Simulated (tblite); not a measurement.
# C8H16N2: the cost of one run

The runs use tblite 0.8.0 and PySCF 2.14.0, with density-fitted response routines of our own; the level of theory stands in each step. All values are computed, except where a source is named. Atoms count from 0, in the outputs and in this text.

**1. The starting structure**

26 atoms, charge 0, multiplicity 1; geometry from: force field or distance geometry start.

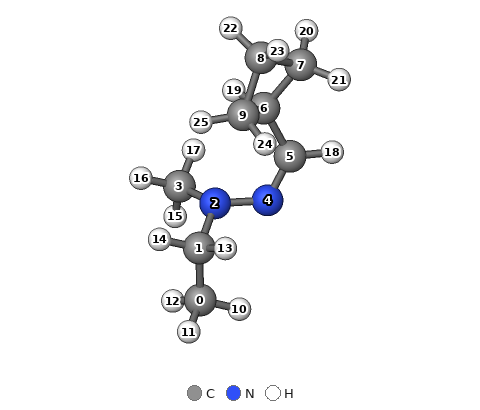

As it starts; carbon grey, nitrogen blue, hydrogen white, atoms numbered.

**2. Geometry optimisation with GFN2-xTB**

Job settings and geometry (Å):

```
{"job": {"kind": "relax", "xc": "GFN2-xTB", "basis": "xTB"}, "charge": 0, "multiplicity": 1}
C     -3.424200    -0.305900    -1.010400
C     -2.011700    -0.775900    -0.799800
N     -1.257400     0.021500     0.183300
C     -1.605800    -0.113800     1.581500
N     -0.872900     1.262900    -0.238200
C      0.391800     1.524900    -0.144100
C      1.500300     0.556300     0.351600
C      2.980700     0.957200     0.071800
C      3.277700    -0.546200    -0.141700
C      1.779800    -0.718500    -0.488800
H     -3.456700     0.734900    -1.353300
H     -3.930200    -0.924500    -1.763900
H     -4.024100    -0.362800    -0.077300
H     -1.450300    -0.750400    -1.739100
H     -2.002400    -1.811100    -0.441800
H     -2.612400     0.273400     1.778000
H     -1.563300    -1.177000     1.861800
H     -0.891200     0.424100     2.206500
H      0.732300     2.531100    -0.447600
H      1.369100     0.315200     1.426000
H      3.504300     1.431600     0.901000
H      3.109800     1.562800    -0.833500
H      3.580500    -1.057500     0.784900
H      3.974500    -0.787300    -0.941000
H      1.565300    -0.599300    -1.557900
H      1.315300    -1.643200    -0.126900
```

Run with:

```sh
$ OMP_NUM_THREADS=1 python probes_run.py task.json out
```

This one command runs all jobs of the session in turn.

**Question.** How long does this first job take on 1 thread of Arm Neoverse V1, shared host, and how much memory does it need?

About 1.6 s, with a peak of 0.18 GiB.
